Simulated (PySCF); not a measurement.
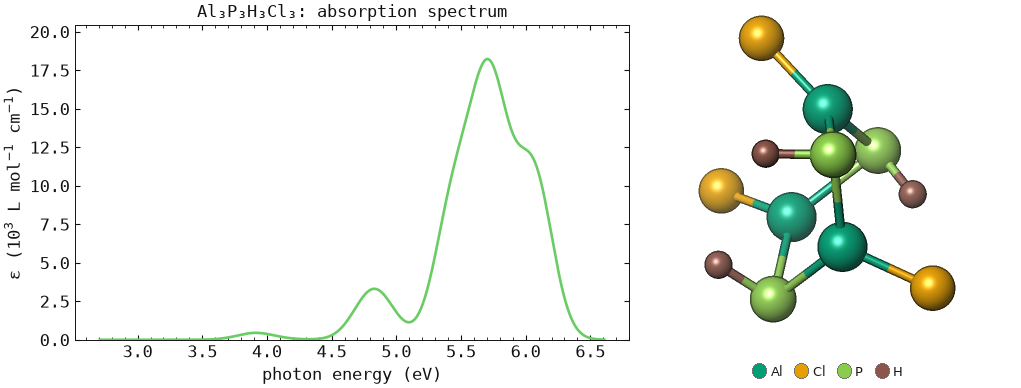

Computed absorption of Al₃P₃H₃Cl₃, singlet. Vertical TDDFT excitations, CAM-B3LYP/def2-SVPD with PySCF 2.14.0, at a PBE0-D3(BJ)/def2-SVP geometry (no frequency check), gas phase. The lowest 15 singlet states are shown; each is broadened by a Gaussian of 1/e half-width 0.20 eV.

Question: Does any vertical transition fall in the visible?

Answer: No singlet lies below 3.1 eV (beyond 400 nm), so at this level no vertical transition falls in the visible.

Question: Where is the lowest singlet, and is it bright?

Answer: S1 lies at 3.91 eV (317 nm) with f = 0.005, mainly HOMO → LUMO (54 %); it is weak.

Note: core orbitals are frozen in the response.

The TDDFT CAM-B3LYP/def2-SVPD run behind this (12 atoms in its input) took 17 min (wall time) on one thread of Arm Neoverse N1, with a peak memory of 1.7 GiB. The host was shared with other jobs, which can slow a run.
